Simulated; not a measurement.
**CrCuSe2 (NaFeO2 type): one cell under locks on the spin (series 3)**

Task: run CrCuSe2 (NaFeO2 type) at one cell with the spin set up in several ways. Cell and atoms stay fixed. The start comes from a prototype table, not from a measured structure.

Computed with an electronic-structure code (DFT PBEsol+U (U = 4 eV, J = 0.9 eV on Cr d), plane waves, PAW, unless a step's input says otherwise).

2 further runs of the same task are left out: 2 that didn't finish. Runs told in other sessions of the task aren't counted.

### Step 1. The structure to begin with

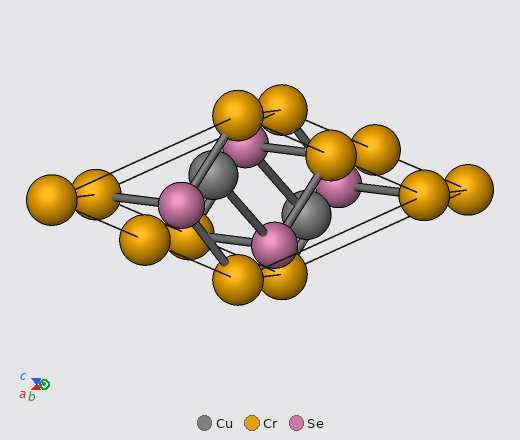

Start, viewed slightly off an axis; copper grey, chromium amber, selenium pink. Atoms on the faces are drawn again on the opposite ones.

As a file:

```
CELL_PARAMETERS angstrom
1.87244 -1.08105 13.59535
-1.87244 -1.08105 13.59535
0.00000 -4.32422 13.59535
ATOMIC_POSITIONS crystal
Cu 0.50000 0.50000 0.75000
Cr 0.00000 0.00000 0.00000
Se 0.26670 0.26670 0.86665
Se 0.73330 0.73330 0.63335
Cu 0.50000 0.50000 0.25000
Cr 0.00000 0.00000 0.50000
Se 0.26670 0.26670 0.36665
Se 0.73330 0.73330 0.13335
```

The runs: antiferromagnetic start, free; total moment locked, 4.50 μB per cell; total moment locked, 6.60 μB per cell; no spin polarisation.

An earlier series on this cell reached its lowest free state from «antiferromagnetic site moments held at first, then free», perhaps among other starts.

### Step 2. Antiferromagnetic start, free

Contents of input.yaml:

```yaml
crystal:
  lattice:
    - [1.87244041, -1.08105398, 13.5953464]
    - [-1.87244041, -1.08105398, 13.5953464]
    - [0.0, -4.3242159, 13.5953464]
  atoms:
    - { symbol: Cu, position: [0.5, 0.5, 0.75] }
    - { symbol: Cr, position: [0.0, 0.0, 0.0], spin: 3.0 }
    - { symbol: Se, position: [0.2667, 0.2667, 0.86665] }
    - { symbol: Se, position: [0.7333, 0.7333, 0.63335] }
    - { symbol: Cu, position: [0.5, 0.5, 0.25] }
    - { symbol: Cr, position: [0.0, 0.0, 0.5], spin: -3.0 }
    - { symbol: Se, position: [0.2667, 0.2667, 0.36665] }
    - { symbol: Se, position: [0.7333, 0.7333, 0.13335] }
basis:
  ecutwfc: 420
  ecutrho_ratio: 4
kpoints:
  mp_grid: { grid: [6, 6, 6] }
hamiltonian:
  xc: pbesol
  hubbard:
    sites:
      - { site: 1, l: d, u: 4.0, j: 0.9, starting_ns: [{ spin: up, occupation_matrix: s1up }, { spin: down, occupation_matrix: s1down }] }
      - { site: 5, l: d, u: 4.0, j: 0.9, starting_ns: [{ spin: up, occupation_matrix: s5up }, { spin: down, occupation_matrix: s5down }] }
    occupation_matrices:
      s1up:
        matrix:
          - [0.97, 0.0, 0.0, 0.0, 0.0]
          - [0.0, 0.34262, 0.0, 0.0, 0.44989]
          - [0.0, 0.0, 0.34262, 0.44989, 0.0]
          - [0.0, 0.0, 0.44989, 0.64738, 0.0]
          - [0.0, 0.44989, 0.0, 0.0, 0.64738]
      s1down:
        matrix:
          - [0.02, 0.0, 0.0, 0.0, 0.0]
          - [0.0, 0.02, 0.0, 0.0, 0.0]
          - [0.0, 0.0, 0.02, 0.0, 0.0]
          - [0.0, 0.0, 0.0, 0.02, 0.0]
          - [0.0, 0.0, 0.0, 0.0, 0.02]
      s5up:
        matrix:
          - [0.02, 0.0, 0.0, 0.0, 0.0]
          - [0.0, 0.02, 0.0, 0.0, 0.0]
          - [0.0, 0.0, 0.02, 0.0, 0.0]
          - [0.0, 0.0, 0.0, 0.02, 0.0]
          - [0.0, 0.0, 0.0, 0.0, 0.02]
      s5down:
        matrix:
          - [0.97, 0.0, 0.0, 0.0, 0.0]
          - [0.0, 0.34262, 0.0, 0.0, 0.44989]
          - [0.0, 0.0, 0.34262, 0.44989, 0.0]
          - [0.0, 0.0, 0.44989, 0.64738, 0.0]
          - [0.0, 0.44989, 0.0, 0.0, 0.64738]
    ns_hold: { iters: 8 }
scf:
  occupations: { method: gaussian, width: 0.05 }
  lower_state_search: "off"
  max_iter: 150
output:
  forces: true
  stress: true
  eigenvalues: true
  populations: true
  hubbard: { sites: [{ site: 1, l: d }, { site: 5, l: d }] }
  write_density: true
  write_potential: true
  elf: true
  volumetric_format: npy
magnetization:
  spin_polarized: true
```

The typed matrices put 0.97 on the chosen orbitals and 0.02 on the others, and are held for 8 cycles.

The run is started by

```sh
> dft run input.yaml --threads 4 --pin off --max-ram 6144MiB --backend cpu --events-out ev --progress --plain --runs-dir out
```

The program printed:

```text
Warning: RAYON_NUM_THREADS=4 ignored (pool sized by the plan → 4); use --threads N
Cu: projections on atomic orbitals take those of the free atom [Ne] 3s2 3p6 3d10 4s1, of charge +0.00 (hamiltonian.pseudopotentials.projection_atoms); the dataset's partial waves leave at most 2.0e-6 of an orbital's norm unspanned inside its sphere
Cr: projections on atomic orbitals take those of the free atom [Ne] 3s2 3p6 3d5 4s1, of charge +0.00 (hamiltonian.pseudopotentials.projection_atoms); the dataset's partial waves leave at most 7.0e-7 of an orbital's norm unspanned inside its sphere
Se: projections on atomic orbitals take those of the free atom [Ar] 3d10 4s2 4p4, of charge +0.00 (hamiltonian.pseudopotentials.projection_atoms); the dataset's partial waves leave at most 2.3e-6 of an orbital's norm unspanned inside its sphere
Engine: dft, aarch64-unknown-linux-gnu
Pseudopotentials: kind: paw
Pseudopotential: Cu, paw, valence charge 19, recommended cutoff 420 eV (normal), Cu.paw
Pseudopotential: Cr, paw, valence charge 14, recommended cutoff 420 eV (normal), Cr.paw
Pseudopotential: Se, paw, valence charge 16, recommended cutoff 420 eV (normal), Se.paw
Functional definition: PBEsol
  exchange = pbesol_x
  correlation = pbesol_c
Crystal: 8 atoms, lattice volume = 165.119 Å³
Basis set: ecut = 420 eV, 3249 PW (Γ), exchange–correlation on 192×192×192 points (8 copies of the dense FFT grid, shifted against one another)
Bands: 82, of which v1, the nominal top of the filled ones, is band 65 counted from 1 (64 counted from 0)
Symmetry: 12 space group operations
Space group: R-3m (ITA 166), of the structure as read, at distance tolerance 5.5e-5 Å
Magnetic group: BNS 166.102 (UNI 1332), of the structure as read, at distance tolerance 5.5e-5 Å
k-points: 32 of 216
Non-local potential: Cu, projectors of the file, l = 0: 3, l = 1: 2, l = 2: 3, l = 3: 1
Non-local potential: Cr, projectors of the file, l = 0: 3, l = 1: 2, l = 2: 3, l = 3: 1
Non-local potential: Se, projectors of the file, l = 0: 2, l = 1: 2, l = 2: 3, l = 3: 1
PAW form: soft (Blöchl's): semilocal exchange-correlation on the pseudo side does not see the compensation charge
PAW frozen core: Cu, regenerated for the run's functional, and the local potential with it (the file was generated under x = pbe(κ = 0.804, μ = 0.2195149727645171), c = pbe(β = 0.06672455060314922))
PAW frozen core: Cr, regenerated for the run's functional, and the local potential with it (the file was generated under x = pbe(κ = 0.804, μ = 0.2195149727645171), c = pbe(β = 0.06672455060314922))
PAW frozen core: Se, regenerated for the run's functional, and the local potential with it (the file was generated under x = pbe(κ = 0.804, μ = 0.2195149727645171), c = pbe(β = 0.06672455060314922))
PAW one-centre angular grid: Cu, 590 points (default); XC on 64 Gauss nodes
PAW one-centre angular grid: Cr, 590 points (default); XC on 64 Gauss nodes
PAW one-centre angular grid: Se, 590 points (default); XC on 64 Gauss nodes
Initial density: superposition of atomic densities (chi_scale 0.1, normalization cell, long waves kept (reshape's long-wave potential 0.09 eV rms))
Starting moments: Σ|m| = 6 μB on 2 of 8 sites
Starting magnetic order: antiferromagnet; a translation exchanges its spin sublattices: spin-degenerate at every k-point
Initial wavefunctions: pseudopotential atomic-orbital guess
Functional: x = pbesol(κ = 0.804, μ = 0.12345679012345678), c = pbesol(β = 0.046)
SCF iter   1: F=—  HF=-41567.633563 eV  |F-HF|=—  |Δ(HF+E_count)|=         —  Δρ=2.54e-2 (↑2.54e-2 ↓2.54e-2)  dr2=5.63e0  dr2_m=4.70e-1  M=0.000 μB ∫|m|=6.696 μB  β_m=1.00  ethr=3.10e-3  ⟨swp⟩=5.6  Hψ=8700  notcnv=0  defer=9
preconditioner: auto → Resta (q_TF=auto, 2.622 Å⁻¹)  ε∞=9.1  [insulator: Δε(μ)=0.537 eV  Ē_g=7.717 eV  σ=0.050 eV  W_gap=1.00  n_scr=58 (ndim 8)  ℏωp=22.0 eV  f_vac=0.022  D(μ)=0.00/eV (n_scr^D=0)  ε∞_Penn≈9.1]
spin=Collinear: Resta preconditioning applied to the charge; magnetization (m = ρ↑ − ρ↓) channel mixes plain (no charge-response kernel on spin).
SCF iter   2: F=—  HF=-41568.023368 eV  |F-HF|=—  |Δ(HF+E_count)|=   3.90e-1  Δρ=1.71e-2 (↑1.71e-2 ↓1.71e-2)  dr2=1.81e0  dr2_m=3.79e-2  M=0.000 μB ∫|m|=6.651 μB  β_m=0.30  ethr=3.10e-3  ⟨swp⟩=2.0  Hψ=3308  notcnv=0  defer=276
SCF iter   3: F=—  HF=-41567.920048 eV  |F-HF|=—  |Δ(HF+E_count)|=   1.03e-1  Δρ=9.58e-3 (↑9.58e-3 ↓9.58e-3)  dr2=1.15e0  dr2_m=8.05e-3  M=0.000 μB ∫|m|=6.704 μB  β_m=1.00  ethr=1.39e-3  ⟨swp⟩=2.0  Hψ=3242  notcnv=0  defer=276
SCF iter   4: F=—  HF=-41567.768644 eV  |F-HF|=—  |Δ(HF+E_count)|=   1.51e-1  Δρ=1.94e-3 (↑1.94e-3 ↓1.94e-3)  dr2=1.86e-2  dr2_m=3.07e-4  M=0.000 μB ∫|m|=6.687 μB  β_m=0.30  ethr=8.88e-4  ⟨swp⟩=2.1  Hψ=3889  notcnv=0  defer=272
SCF iter   5: F=—  HF=-41567.799671 eV  |F-HF|=—  |Δ(HF+E_count)|=   3.10e-2  Δρ=1.59e-3 (↑1.59e-3 ↓1.59e-3)  dr2=1.40e-2  dr2_m=1.04e-3  M=0.000 μB ∫|m|=6.643 μB  β_m=0.30  ethr=1.43e-5  ⟨swp⟩=2.0  Hψ=3743  notcnv=0  defer=272
SCF iter   6: F=—  HF=-41567.818460 eV  |F-HF|=—  |Δ(HF+E_count)|=   1.88e-2  Δρ=1.28e-3 (↑1.28e-3 ↓1.28e-3)  dr2=3.16e-3  dr2_m=1.39e-3  M=0.000 μB ∫|m|=6.616 μB  β_m=0.30  ethr=1.08e-5  ⟨swp⟩=2.0  Hψ=3744  notcnv=0  defer=272
SCF iter   7: F=—  HF=-41567.827594 eV  |F-HF|=—  |Δ(HF+E_count)|=   9.13e-3  Δρ=9.07e-4 (↑9.07e-4 ↓9.07e-4)  dr2=9.43e-4  dr2_m=1.02e-3  M=0.000 μB ∫|m|=6.599 μB  β_m=0.30  ethr=2.43e-6  ⟨swp⟩=2.0  Hψ=3562  notcnv=0  defer=272
SCF iter   8: F=—  HF=-41567.832814 eV  |F-HF|=—  |Δ(HF+E_count)|=   5.22e-3  Δρ=7.83e-4 (↑7.83e-4 ↓7.83e-4)  dr2=4.04e-4  dr2_m=8.57e-4  M=0.000 μB ∫|m|=6.583 μB  β_m=0.30  ethr=7.26e-7  ⟨swp⟩=2.0  Hψ=4368  notcnv=0  defer=272
SCF iter   9: F=—  HF=-41567.835686 eV  |F-HF|=—  |Δ(HF+E_count)|=   2.87e-3  Δρ=7.76e-4 (↑7.76e-4 ↓7.76e-4)  dr2=1.87e-4  dr2_m=8.79e-4  M=0.000 μB ∫|m|=6.566 μB  β_m=0.30  ethr=3.11e-7  ⟨swp⟩=2.0  Hψ=3116  notcnv=0  defer=272
Mixer restart at iter 9: flushing history
[... 7 lines left out ...]
spin-set hold released at iteration 15 (site moments' squared step at or under half its running peak, from the soft ceiling on): the magnetisation degrees of freedom join the quasi-Newton model from the next iteration; the mixer history was flushed
SCF iter  16: F=—  HF=-41569.562890 eV  |F-HF|=—  |Δ(HF+E_count)|=   1.23e-1  Δρ=3.95e-3 (↑3.95e-3 ↓3.95e-3)  dr2=3.70e-2  dr2_m=6.41e-3  M=0.000 μB ∫|m|=7.217 μB  β_m=0.29  ethr=1.44e-7  ⟨swp⟩=4.0  Hψ=7474  notcnv=0  defer=272
SCF iter  17: F=—  HF=-41569.555547 eV  |F-HF|=—  |Δ(HF+E_count)|=   7.34e-3  Δρ=1.78e-3 (↑1.78e-3 ↓1.78e-3)  dr2=2.36e-2  dr2_m=1.42e-3  M=0.000 μB ∫|m|=7.276 μB  β_m=0.38  ethr=1.44e-7  ⟨swp⟩=3.0  Hψ=5845  notcnv=0  defer=278
SCF iter  18: F=—  HF=-41569.558152 eV  |F-HF|=—  |Δ(HF+E_count)|=   2.60e-3  Δρ=1.50e-3 (↑1.50e-3 ↓1.50e-3)  dr2=1.35e-2  dr2_m=7.75e-4  M=0.000 μB ∫|m|=7.334 μB  β_m=0.38  ethr=1.44e-7  ⟨swp⟩=3.0  Hψ=5277  notcnv=0  defer=278
SCF iter  19: F=—  HF=-41569.560172 eV  |F-HF|=—  |Δ(HF+E_count)|=   2.02e-3  Δρ=9.13e-4 (↑9.13e-4 ↓9.13e-4)  dr2=8.99e-4  dr2_m=1.13e-3  M=0.000 μB ∫|m|=7.406 μB  β_m=0.68  ethr=1.44e-7  ⟨swp⟩=3.0  Hψ=5390  notcnv=0  defer=278
SCF iter  20: F=—  HF=-41569.564786 eV  |F-HF|=—  |Δ(HF+E_count)|=   4.61e-3  Δρ=6.27e-4 (↑6.27e-4 ↓6.27e-4)  dr2=7.44e-4  dr2_m=4.48e-4  M=0.000 μB ∫|m|=7.544 μB  β_m=0.84  ethr=1.44e-7  ⟨swp⟩=2.9  Hψ=4598  notcnv=0  defer=278
SCF iter  21: F=—  HF=-41569.565608 eV  |F-HF|=—  |Δ(HF+E_count)|=   8.22e-4  Δρ=3.69e-4 (↑3.69e-4 ↓3.69e-4)  dr2=8.50e-4  dr2_m=3.70e-5  M=0.000 μB ∫|m|=7.624 μB  β_m=0.89  ethr=1.44e-7  ⟨swp⟩=2.2  Hψ=4375  notcnv=0  defer=278
SCF iter  22: F=—  HF=-41569.565496 eV  |F-HF|=—  |Δ(HF+E_count)|=   1.13e-4  Δρ=5.90e-5 (↑5.90e-5 ↓5.90e-5)  dr2=2.60e-5  dr2_m=2.59e-7  M=0.000 μB ∫|m|=7.628 μB  β_m=0.76  ethr=1.44e-7  ⟨swp⟩=2.0  Hψ=4405  notcnv=0  defer=278
SCF iter  23: F=—  HF=-41569.565595 eV  |F-HF|=—  |Δ(HF+E_count)|=   9.98e-5  Δρ=1.65e-5 (↑1.65e-5 ↓1.65e-5)  dr2=1.27e-6  dr2_m=2.07e-7  M=0.000 μB ∫|m|=7.623 μB  β_m=0.88  ethr=2.00e-8  ⟨swp⟩=2.0  Hψ=4155  notcnv=0  defer=279
SCF iter  24: F=—  HF=-41569.565596 eV  |F-HF|=—  |Δ(HF+E_count)|=   1.17e-7  Δρ=4.41e-6 (↑4.41e-6 ↓4.41e-6)  dr2=1.56e-7  dr2_m=5.59e-9  M=0.000 μB ∫|m|=7.622 μB  β_m=0.94  ethr=9.78e-10  ⟨swp⟩=2.0  Hψ=3113  notcnv=0  defer=279
SCF iter  25: F=-41569.565596 eV  HF=-41569.565596 eV  |F-HF|=1.65e-9  |Δ(HF+E_count)|=   5.89e-8  Δρ=1.07e-6 (↑1.07e-6 ↓1.07e-6)  dr2=6.04e-9  dr2_m=3.44e-11  M=0.000 μB ∫|m|=7.623 μB  ethr=7.69e-11  ⟨swp⟩=13.1  Hψ=16109  notcnv=0
SCF 1 converged in 25 iterations: F = -41569.565596 eV  dr2 = 6.04e-9
SCF converged after 25 iterations
Magnetization: 0.0000 μB (65.0000 up, 65.0000 down)
Absolute magnetization: 7.6045 μB (∫|ρ↑−ρ↓|, with the PAW one-centre terms)
Spin contamination: 3.3784 ħ² per cell (⟨S²⟩ above its minimum at these occupations)
Per-site moments (μB) at R_I (Å): [(-2.319527725181039e-16, 1.2261895532494758), (3.046425622883461, 1.053386199642776), (0.12978104233378396, 1.0533861996427756), (-0.12978104233378407, 1.053386199642776), (7.02769465133316e-17, 1.2261895532494762), (-3.0464256228834596, 1.0533861996427756), (-0.12978104233378404, 1.053386199642776), (0.12978104233378407, 1.053386199642776)]
Free energy (F): -41569.565596 eV
Harris-Foulkes:  -41569.565596 eV  (|F-HF|=1.65e-9)
Internal energy: -41569.565596 eV  (E = F + TS)
E sigma→0 (E₀):  -41569.565596 eV
Fermi energy:    9.671645 eV
--- Per-component energies (eV) ---
  E_band       = -2946.269735
  E_kinetic    = 1751.362754
  E_local      = -22704.130016  (includes V_loc(G=0)·N_el)
  E_nonlocal   = -1376.672081
  E_hartree    = 10467.376076
  E_xc         = -855.237143
  E_vxc        = -960.524809  (∫ρ·V_xc dr)
  E_hubbard    = 2.887079  (on-site DFT+U / exact-exchange correction)
  E_vhub       = -8.901734  (the Hubbard potential's part of the band-sum identity)
  E_paw        = -13101.896818  (= ΣΔE_a)
  E_vpaw       = -582.149245  (= ΣTr[D̂ρ^β])
  E_aug_tail   = -0.001294  (compensation charges beyond the density's cutoff)
  E_ewald      = -15758.020357
  E_core_change = 4.766205  (= ΣΔE_core)
  E_smearing   = -0.000000  (= −TS)
  E_closure    = 0.000000  (closes the sum)
  Σ components = -41569.565596   (vs F -41569.565596, Δ=0.00e0)
--- DFT+U+J on-site energies (Liechtenstein; fll double counting; per corrected site; eV) ---
  site 1 (l=d): U=4.0000  J=0.9000  Tr N=4.7342  E_int=31.334222  E_dc=29.890683  E_U=1.443539
  site 5 (l=d): U=4.0000  J=0.9000  Tr N=4.7342  E_int=31.334222  E_dc=29.890683  E_U=1.443539
--- Specified on-site occupations, and those of the state reported ---
  electrons in the specified blocks: 6.1000 specified, 9.4683 found
  site 5 (l=d) ↓: largest change of an orbital's occupation 0.5226; electrons 2.9500 specified, 4.0514 found; spectral distance 0.7397
  site 1 (l=d) ↑: largest change of an orbital's occupation 0.5226; electrons 2.9500 specified, 4.0514 found; spectral distance 0.7397
  site 1 (l=d) ↓: largest change of an orbital's occupation 0.2468; electrons 0.1000 specified, 0.6828 found; spectral distance 0.3528
  site 5 (l=d) ↑: largest change of an orbital's occupation 0.2468; electrons 0.1000 specified, 0.6828 found; spectral distance 0.3528
--- Forces (eV/Å), atoms counted from 1 ---
  atom   1  Cu    -0.00000000    -0.00000000     0.00000000
  atom   2  Cr    -0.00000000     0.00000000     0.00000000
  atom   3  Se     0.00000000     0.00000000    -1.06473269
  atom   4  Se    -0.00000000    -0.00000000     1.06473269
  atom   5  Cu    -0.00000000     0.00000000    -0.00000000
  atom   6  Cr    -0.00000000    -0.00000000    -0.00000000
  atom   7  Se     0.00000000     0.00000000    -1.06473269
  atom   8  Se    -0.00000000    -0.00000000     1.06473269
  max |Σ_I F_I| component: 2.22e-16 eV/Å
--- Stress (GPa, compression-positive) ---
       -5.407465      -0.000000       0.000000
       -0.000000      -5.407465       0.000000
        0.000000       0.000000      -8.215220
  P = ⅓ Tr σ = -6.3434 GPa (-63.434 kbar)
--- Band table (eV; the first three rows and the last of 64) ---
[... 4 lines left out ...]
Occupation matrices written to <dir>
--- Löwdin populations: 8 sites ---
  site symbol       q [e]    m [muB]
     0     Cu     18.4806    -0.0000
     1     Cr     13.2611     3.4254
     2     Se     16.5256     0.2105
     3     Se     16.5256    -0.2105
     4     Cu     18.4806    -0.0000
     5     Cr     13.2611    -3.4254
     6     Se     16.5256    -0.2105
     7     Se     16.5256     0.2105
  spilling = 0.003186 (of n_electrons = 130.000000)
--- Occupation matrices: 2 shells (run DFT+U table (all-electron-ortho-atomic); ε = 1.28e-3) ---
  Cr1 d_3D: site group D3d (-3m)
  Cr1 d_3D up     Tr n = 4.0514  λ = 0.543 0.543 0.989 0.989 0.989  [2× xz 0.33 (Eg 1.00) Eg(1.00) | 3× z2 0.33 (T2g 1.00) Eg(0.67)]
  Cr1 d_3D dn     Tr n = 0.6828  λ = 0.046 0.052 0.052 0.267 0.267  [z2 1.00 (T2g 1.00) A1g(1.00) | 2× x2-y2 0.32 (T2g 1.00) Eg(1.00) | 2× xz 0.32 (Eg 1.00) Eg(1.00)]
  specified occupation → Cr1 d_3D up: matrix, ‖Δ‖_F = 0.7397, Tr Δ = -1.1014, displaced = 0.5507, d_λ = 0.7397; orbital distance = 0.0016
  specified occupation → Cr1 d_3D dn: matrix, ‖Δ‖_F = 0.3528, Tr Δ = -0.5828, displaced = 0.2914, d_λ = 0.3528; orbital distance = 0.0000
  Cr5 d_3D: site group D3d (-3m)
  Cr5 d_3D up     Tr n = 0.6828  λ = 0.046 0.052 0.052 0.267 0.267  [z2 1.00 (T2g 1.00) A1g(1.00) | 2× x2-y2 0.32 (T2g 1.00) Eg(1.00) | 2× xz 0.32 (Eg 1.00) Eg(1.00)]
  Cr5 d_3D dn     Tr n = 4.0514  λ = 0.543 0.543 0.989 0.989 0.989  [2× xz 0.33 (Eg 1.00) Eg(1.00) | 3× z2 0.33 (T2g 1.00) Eg(0.67)]
  specified occupation → Cr5 d_3D up: matrix, ‖Δ‖_F = 0.3528, Tr Δ = -0.5828, displaced = 0.2914, d_λ = 0.3528; orbital distance = 0.0000
  specified occupation → Cr5 d_3D dn: matrix, ‖Δ‖_F = 0.7397, Tr Δ = -1.1014, displaced = 0.5507, d_λ = 0.7397; orbital distance = 0.0016
  Tr n, λ and their labels are of the run-group-symmetrised matrices; stabiliser: 24 of 48 elements of G0×{1,Θ} (closed), max defect 1.4e-15 at τ = 2.7e-4
```

It took 29 s on 4 threads of Arm Neoverse V2, shared host; peak memory 2 GiB.

Result: a gap on the mesh of 0.37 eV, pressure -6.3 GPa, moments in spheres Cr 3.05, -3.05; Se 0.13, -0.13 μB, largest force component 1.06 eV/Å, 12 symmetry operations imposed.

How the shells are filled (orbitals counted by the eigenvalues of the occupation matrices):

| shell | channel | electrons | over 0.8 | 0.2 to 0.8 | under 0.2 |
| --- | --- | --- | --- | --- | --- |
| Cr 3d (atom 2) | up | 4.05 | 3 | 2 | 0 |
| Cr 3d (atom 2) | down | 0.68 | 0 | 2 | 3 |
| Cr 3d (atom 6) | up | 0.68 | 0 | 2 | 3 |
| Cr 3d (atom 6) | down | 4.05 | 3 | 2 | 0 |

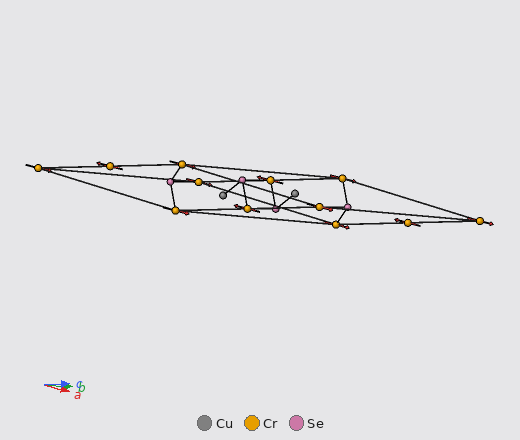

Spin moments on the atoms; the longest arrow is 3.05 μB, and the direction is arbitrary without spin–orbit coupling.

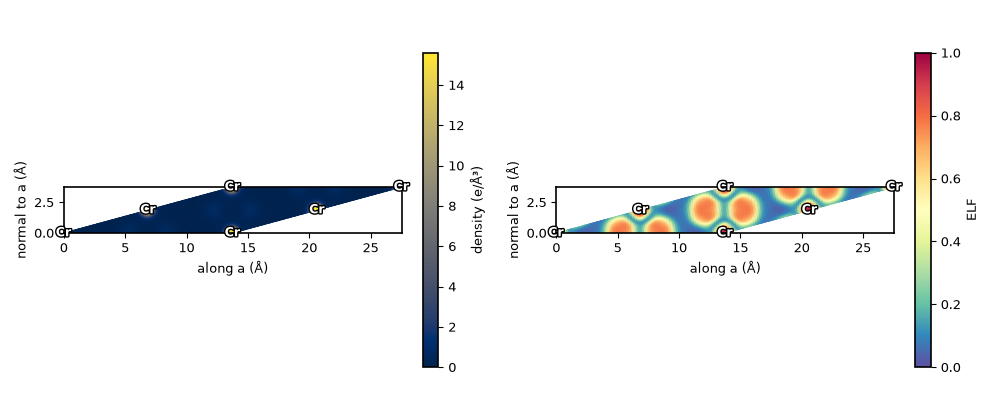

Density (left) and ELF (right) in a lattice plane of the grid's cell (edges 13.77 and 14.27 Å, at 0.000 of the third edge), which holds Cr. Only atoms in the plane are labelled; the density scale stops at 15.60 e/Å³. Both are smooth fields of the valence electrons: close to the nuclei they are not physical.

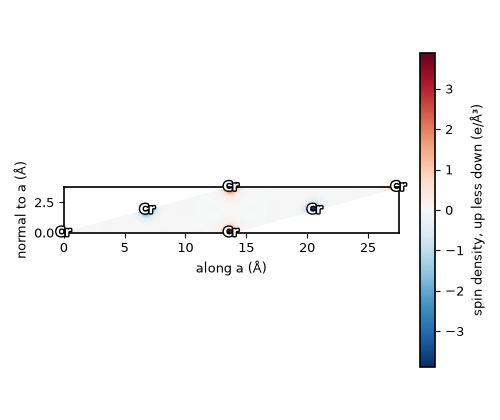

Spin density in a lattice plane of the grid's cell (edges 13.77 and 14.27 Å, at 0.000 of the third edge), which holds Cr.

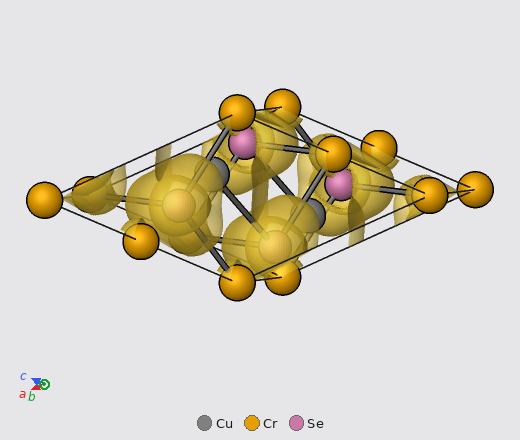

Surface of ELF = 0.75, drawn in one cell.

Outside the cores ELF peaks at 0.83 on the Se–Cr line, 0.9 Å from Se; 0.81 beside Se, off the lines to its neighbours, 0.9 Å from Se; 0.81 in the shell around Se, 0.8 Å from Se.

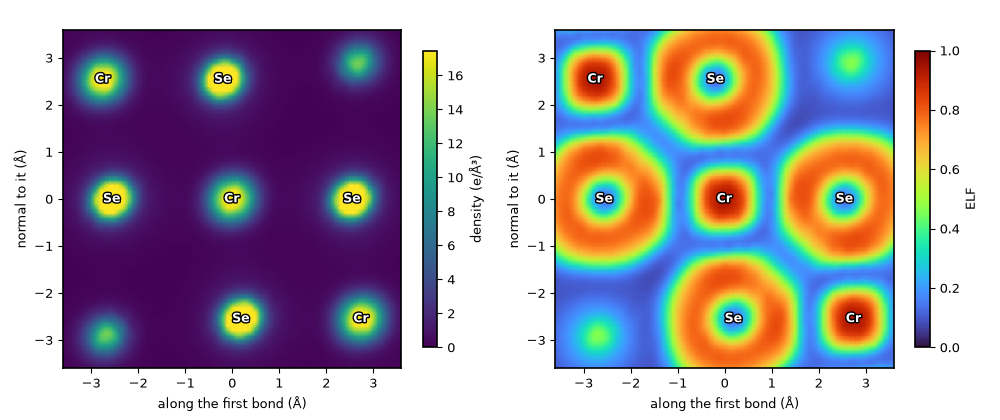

Density and ELF in the plane through atom 2 (Cr) and two of its nearest Se neighbours; the density scale stops at 17.47 e/Å³.

(Part 1 of 4 ends here.)
